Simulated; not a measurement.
C6H24NiO6 (charge +2, triplet)

The calculation's input:

```
crystal:
  periodic: [false, false, false]
  atoms:
    - {symbol: Ni, position_ang: [0.008968, -0.236196, -0.221767]}
    - {symbol: O, position_ang: [0.223380, -0.082928, 1.835544]}
    - {symbol: C, position_ang: [1.242978, 0.732232, 2.470759]}
    - {symbol: H, position_ang: [0.103860, -0.896369, 2.363203]}
    - {symbol: H, position_ang: [1.009386, 0.845661, 3.547139]}
    - {symbol: H, position_ang: [1.208316, 1.724906, 1.989279]}
    - {symbol: H, position_ang: [2.250583, 0.288401, 2.344246]}
    - {symbol: O, position_ang: [-0.466833, -0.523878, -2.243686]}
    - {symbol: C, position_ang: [-1.180629, 0.422998, -3.078708]}
    - {symbol: H, position_ang: [0.218943, -0.965510, -2.783308]}
    - {symbol: H, position_ang: [-0.520862, 1.250019, -3.415871]}
    - {symbol: H, position_ang: [-2.014352, 0.823416, -2.473634]}
    - {symbol: H, position_ang: [-1.598025, -0.092624, -3.966234]}
    - {symbol: O, position_ang: [2.028216, 0.094002, -0.574349]}
    - {symbol: C, position_ang: [2.767277, 1.314225, -0.827031]}
    - {symbol: H, position_ang: [2.496963, -0.663424, -0.975592]}
    - {symbol: H, position_ang: [3.798331, 1.222638, -0.432085]}
    - {symbol: H, position_ang: [2.246565, 2.124114, -0.286879]}
    - {symbol: H, position_ang: [2.802164, 1.547813, -1.911125]}
    - {symbol: O, position_ang: [-2.003517, -0.684389, 0.008529]}
    - {symbol: C, position_ang: [-2.786685, -0.953569, 1.196664]}
    - {symbol: H, position_ang: [-2.394748, -1.147487, -0.757880]}
    - {symbol: H, position_ang: [-3.846631, -0.683057, 1.021532]}
    - {symbol: H, position_ang: [-2.382588, -0.314695, 2.001672]}
    - {symbol: H, position_ang: [-2.718924, -2.020943, 1.493177]}
    - {symbol: O, position_ang: [-0.342258, 1.806875, -0.235525]}
    - {symbol: C, position_ang: [-1.449180, 2.424998, 0.472388]}
    - {symbol: H, position_ang: [-0.207798, 2.283353, -1.077777]}
    - {symbol: H, position_ang: [-1.293136, 3.520169, 0.519693]}
    - {symbol: H, position_ang: [-1.443823, 2.016484, 1.497876]}
    - {symbol: H, position_ang: [-2.417165, 2.197988, -0.016961]}
    - {symbol: O, position_ang: [0.607496, -2.241618, -0.322362]}
    - {symbol: C, position_ang: [1.366267, -2.939400, 0.697591]}
    - {symbol: H, position_ang: [-0.034064, -2.863865, -0.719175]}
    - {symbol: H, position_ang: [0.719661, -3.260050, 1.540989]}
    - {symbol: H, position_ang: [2.142039, -2.240162, 1.058442]}
    - {symbol: H, position_ang: [1.859855, -3.830139, 0.261207]}
basis:
  gaussian: {orbitals: def2-TZVP, fitting: {mean_field: def2-universal-jkfit}, initial_orbitals: start.molden}
total_charge: 2
magnetization: {spin_polarized: true, initial_magnetization: 2}
hamiltonian: {xc: pbe0, dispersion: d4}
scf: {omitted_lower_state_checks: [starts]}
output: {orbitals: {seedname: orbitals}}
```

Run with:

```sh
dft run in.yaml --threads 2 --pin off --events-out ev --progress --plain --max-ram 31744MiB --backend cuda --devices 0, --max-vram 18GiB
```

Geometry: PBE-D4/def2-SVP.

Theory: UKS PBE0-D4/def2-TZVP.

> What can the converged electron density, electron localisation function and spin density tell about the bonding?

C–O (1.45 Å): the density is about 1.9 e/Å³ at the midpoint, with its minimum of 1.6 e/Å³ about 0.5 Å from C; the ELF peaks at about 0.85 between the atoms: a polar covalent bond.
Ni–O (2.07 Å): ρ at the midpoint is about 0.41 e/Å³; the ELF peaks at about 0.90 in the valence shell of O, 0.5 Å from its nucleus, and is about 0.15 at the midpoint.
The unpaired spin (2 electrons) lies mostly on Ni1 (about 1.8), in electrons by Hirshfeld's partition.

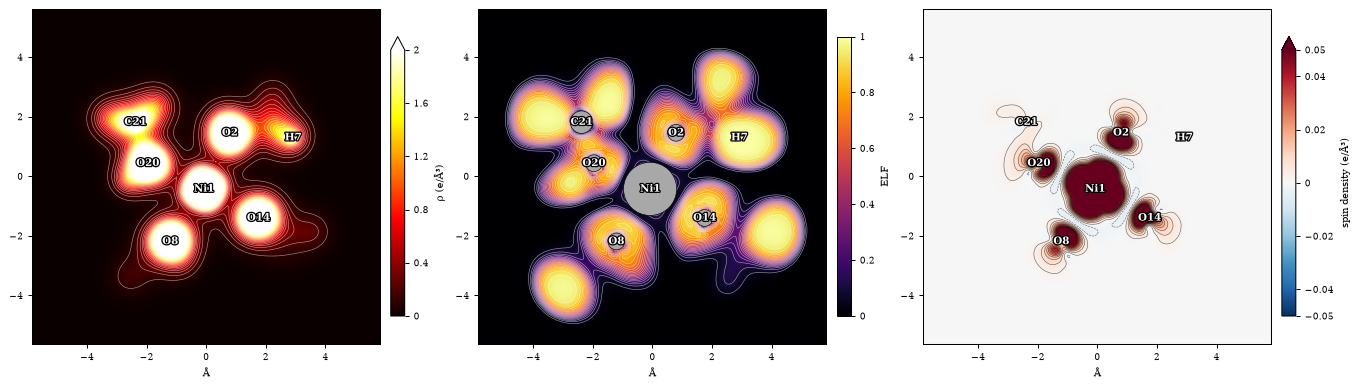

Computed electron density, electron localisation function and spin density on the plane of atoms O2, Ni1 and O20, in this order. Grey discs cover the atomic cores in the ELF map. 

Run time: the PBE0-D4/def2-TZVP single point behind this (37 atoms in its input) took 4.1 s on one NVIDIA H100 GPU, with 2 threads of AMD EPYC 7R13. The host and GPU were shared, so the time is rough. The program was a development build.
